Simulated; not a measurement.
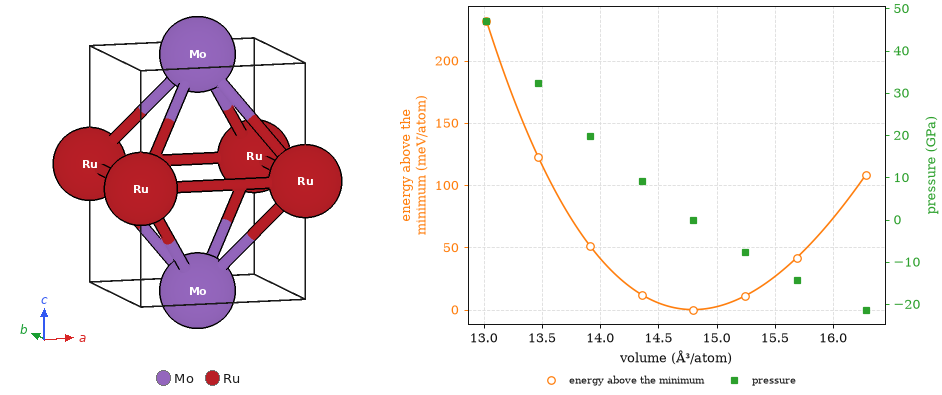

The picture above shows the energy above the minimum and pressure against volume for MoRu, space group P4/mmm (No. 123) (cell built by us, not taken from a database). The conventional cell is drawn beside the plot.

Cell as given: a = 2.773 Å, b = 2.773 Å, c = 3.850 Å, α = 90.00°, β = 90.00°, γ = 90.00°; 2 atoms.

Method: third-order Birch-Murnaghan fit to density functional energies at scaled volumes of the given relaxed cell, shape and atoms relaxed at each volume; energies count from the fitted minimum; plane waves with PAW datasets, Γ-centred k mesh. Level: PBE, no spin polarisation.

```json
{"setting": "wave cutoff", "value": "420 eV"}
{"setting": "k mesh", "value": "20×20×14"}
{"setting": "occupations", "value": "Gaussian"}
{"setting": "smearing width", "value": "0.1 eV"}
```

**Give the fitted equation-of-state parameters.**

A third-order Birch–Murnaghan fit gives V0 = 14.80 Å³/atom, B0 = 277 GPa and B′ = 4.4.

**What does the pressure do across the range?**

It falls from 47.07 GPa at volume 13.024 Å³/atom to −21.32 GPa at 16.280 Å³/atom, and changes sign near 14.80 Å³/atom.

The computed values:

```json
{"volume (Å³/atom)": "13.024", "energy above the minimum (meV/atom)": "232.1", "pressure (GPa)": "47.07"}
{"volume (Å³/atom)": "13.468", "energy above the minimum (meV/atom)": "122.8", "pressure (GPa)": "32.27"}
{"volume (Å³/atom)": "13.912", "energy above the minimum (meV/atom)": "51.4", "pressure (GPa)": "19.72"}
{"volume (Å³/atom)": "14.356", "energy above the minimum (meV/atom)": "12.1", "pressure (GPa)": "9.05"}
{"volume (Å³/atom)": "14.800", "energy above the minimum (meV/atom)": "0.0", "pressure (GPa)": "0.00"}
{"volume (Å³/atom)": "15.244", "energy above the minimum (meV/atom)": "11.0", "pressure (GPa)": "-7.68"}
{"volume (Å³/atom)": "15.688", "energy above the minimum (meV/atom)": "41.7", "pressure (GPa)": "-14.19"}
{"volume (Å³/atom)": "16.280", "energy above the minimum (meV/atom)": "108.0", "pressure (GPa)": "-21.32"}
```

Wall times with 2 atoms in the input, where recorded: PBE fixed-volume relaxation (7 runs), 38 to 54 s each; PBE cell relaxation, 1.8 min. They ran on one thread of Arm Neoverse V1. Launch command: `dft run input.yaml --threads 1 --pin off --max-ram 2560MiB --backend cpu --events-out ev --progress --plain --runs-dir out`. The times give a sense of scale, and aren't a controlled comparison. The hosts were shared with other jobs. The program was a development build.
